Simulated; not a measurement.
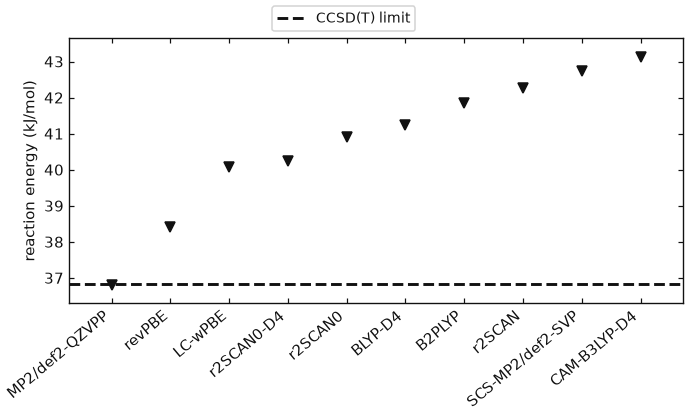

Electronic reaction energy of CH₅ClOSi (OC[SiH2]Cl) + H₂Se ([SeH2]) → CH₆OSeSi (OC[SiH2][SeH]) + HCl (Cl) (SMILES in brackets) at several levels (functionals in def2-TZVPP unless a basis is named), isolated molecules at PBE0-D4 triple-zeta geometries, minima by their frequencies, no zero-point or thermal terms. The line is frozen-core CCSD(T) at the basis limit (MP2 extrapolated from triple and quadruple zeta, plus CCSD(T) less MP2 in a smaller set). B2PLYP holds a correlation term that converges slowly with the basis, so part of the distance to the limit is basis error. No dispersion term is added to revPBE, LC-wPBE, r2SCAN0, B2PLYP and r2SCAN. The distance of MP2/def2-QZVPP and SCS-MP2/def2-SVP to the limit includes basis error.

### What range do the values span, the line included?

From 36.8 kJ/mol (MP2/def2-QZVPP) to 43.1 kJ/mol (CAM-B3LYP-D4).

### Which level comes closest to the line (CCSD(T) limit), and which misses most?

Closest MP2/def2-QZVPP (36.8 kJ/mol), against 36.8 kJ/mol; farthest CAM-B3LYP-D4 (43.1 kJ/mol).

Caveats: no scalar relativity up to krypton; outer-core shells are correlated without core-valence functions, which makes the correlated values less sure; one conformer of each flexible molecule.
